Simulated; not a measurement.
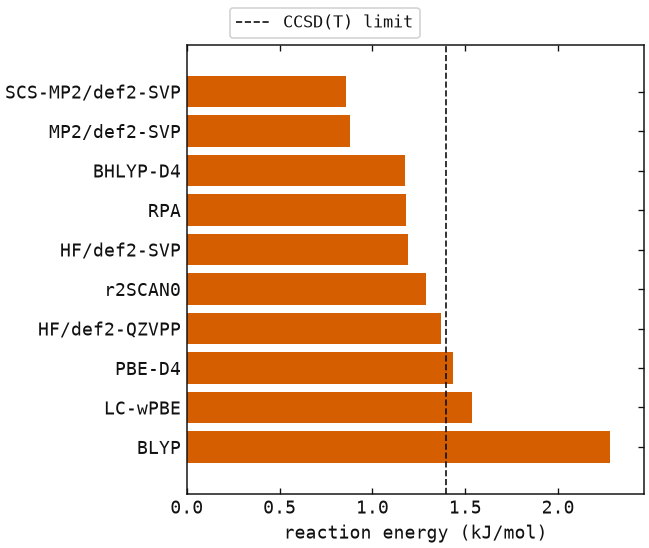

Electronic reaction energy of Si₂H₅SF (F[SiH2]S[SiH3]) + SiH₄SO (O[SiH2]S) → Si₂H₅SOF (O[SiH2]S[SiH2]F) + SiH₄S ([SiH3]S) (SMILES in brackets) at several levels (functionals in def2-TZVPP unless a basis is named), isolated molecules at PBE0-D4 triple-zeta geometries, minima by their frequencies, no zero-point or thermal terms. The line is frozen-core CCSD(T) at the basis limit (MP2 extrapolated from triple and quadruple zeta, plus CCSD(T) less MP2 in a smaller set). RPA holds a correlation term that converges slowly with the basis, so part of the distance to the limit is basis error. No dispersion term is added to r2SCAN0, LC-wPBE and BLYP. The distance of SCS-MP2/def2-SVP, MP2/def2-SVP and HF/def2-SVP to the limit includes basis error.

### Which level comes closest to the line (CCSD(T) limit), and which misses most?

Closest HF/def2-QZVPP (1.4 kJ/mol) and PBE-D4 (1.4 kJ/mol), against 1.4 kJ/mol; farthest BLYP (2.3 kJ/mol).

### What range do the values span, the line included?

From 0.9 kJ/mol (SCS-MP2/def2-SVP) to 2.3 kJ/mol (BLYP).

Note: one conformer of each flexible molecule.
